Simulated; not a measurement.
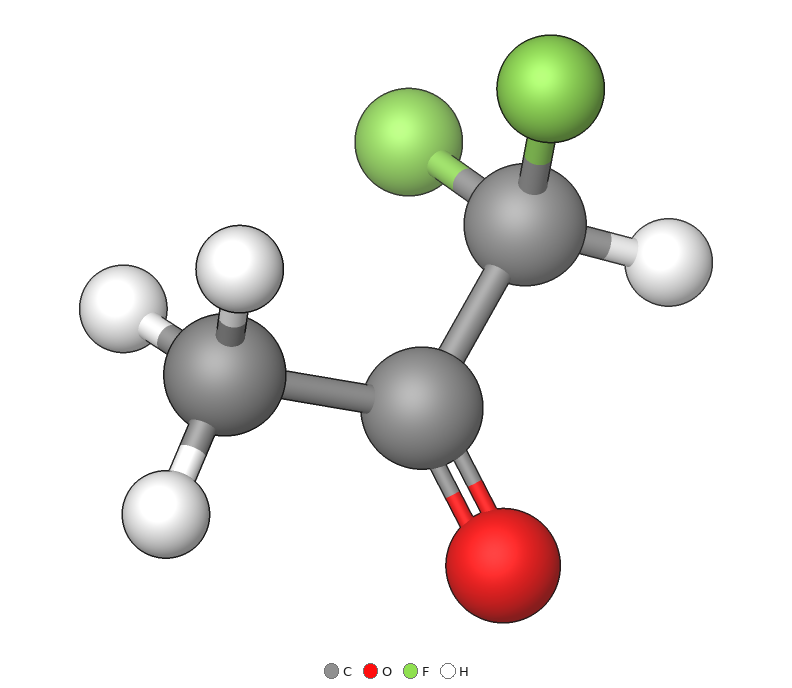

The picture shows a molecular structure as a ball-and-stick model. Multiple sticks mark multiple bonds (one Kekulé form).

The geometry was computed by an optimisation with PBE0-D4/def2-TZVP.

Describe the molecule.

It has 10 atoms: 3 carbon, 4 hydrogen, 2 fluorine and 1 oxygen (C₃H₄F₂O). Its SMILES string is `CC(=O)C(F)F`. It has no ring. Among its groups: ketone, C–F bond. Coordination: 2 C tetrahedral; 1 C trigonal planar.

More results for the same structure follow; atom numbers are the same in all pictures, views and colours differ.

## Charges

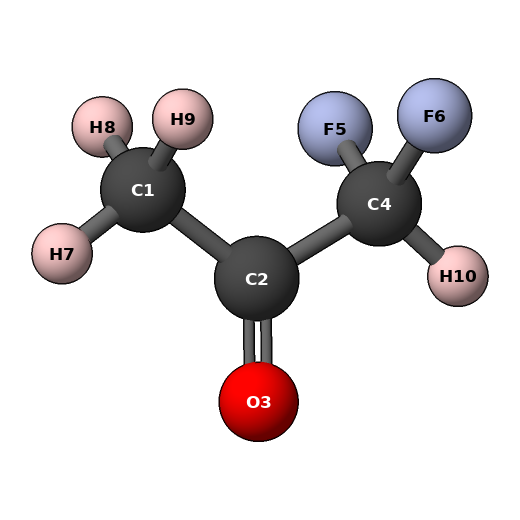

The questions are on Mulliken charges. Method: RKS B3LYP-D4/def2-TZVPP.

Which atom carries the highest charge (most positive or least negative)?

C4 (0.31 e).

And the lowest?

C1 (−0.27 e).

List the Mulliken charges.

| atom | value (e) |
| --- | --- |
| C1 | −0.27 |
| C2 | 0.18 |
| O3 | −0.25 |
| C4 | 0.31 |
| F5 | −0.20 |
| F6 | −0.20 |
| H7 | 0.11 |
| H8 | 0.11 |
| H9 | 0.11 |
| H10 | 0.10 |

## Vibrations

Harmonic vibrations computed with RKS PBE0-D4/def2-TZVP at a stationary point of the same level.

List the wavenumbers.

24 modes: 33, 112, 227, 246, 416, 524, 606, 620, 813, 1020, 1033, 1112, 1147, 1268, 1365, 1370, 1387, 1455, 1457, 1850, 3063, 3116, 3131, 3183 cm⁻¹.

## Levels of theory compared

Program: an electronic-structure code.

Tabulate HOMO energy (eV), dipole (D), HOMO–LUMO gap (eV) at these levels: B3LYP-D4/def2-TZVPP; PBE-D4/def2-TZVPP; r2SCAN-D4/def2-TZVPP; ωB97M-V/def2-TZVPP.

| level | HOMO energy (eV) | dipole (D) | HOMO–LUMO gap (eV) |
| --- | --- | --- | --- |
| B3LYP-D4/def2-TZVPP | −7.74 | 1.24 | 6.12 |
| PBE-D4/def2-TZVPP | −6.27 | 1.26 | 3.78 |
| r2SCAN-D4/def2-TZVPP | −6.61 | 1.30 | 4.32 |
| ωB97M-V/def2-TZVPP | −10.38 | 1.24 | 11.41 |

Mulliken values depend strongly on the basis set and can even reverse the polarity of a bond.

Wall time of the runs with 10 atoms in the input: PBE-D4/def2-TZVPP single point, 1.9 s; B3LYP-D4/def2-TZVPP single point, 3.5 s; r2SCAN-D4/def2-TZVPP single point, 3.9 s; wB97M-V/def2-TZVPP single point, 8.5 s; PBE0-D4/def2-TZVP relaxation, 16 s; PBE0-D4/def2-TZVP vibrational analysis, 1.9 min. They ran on 4 threads of Arm Neoverse V2. Launch command: `dft run in.yaml --threads 4 --pin off --events-out ev --progress --plain --max-ram 10444MiB`. Each time covers all that its run computed. The hosts were shared, and the program was a development build.
